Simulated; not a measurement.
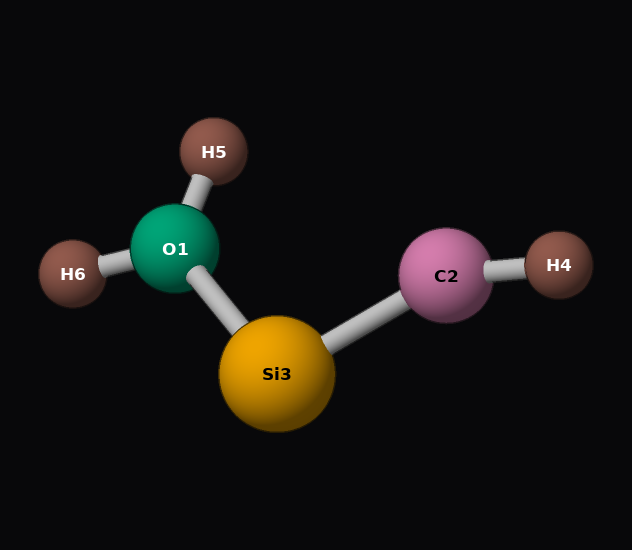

The questions are on Mulliken charges. The species has charge +1 and is a spin singlet. Computed geometry: PBE0-D4/def2-TZVP optimisation. No frequency run is at hand to confirm it as a minimum. Properties computed with RKS PBE0-D4/def2-TZVP.

Give the Mulliken charges atom by atom.

```csv
atom,value (e)
O1,−0.43
C2,−0.12
Si3,0.45
H4,0.24
H5,0.43
H6,0.43
```

Mulliken values depend strongly on the basis set and can even reverse the polarity of a bond.

Run time: the PBE0-D4/def2-TZVP run behind this (6 atoms in its input) took 13 s (wall time) on 2 threads of Arm Neoverse V1. The host was shared with other jobs. The program was a development build.
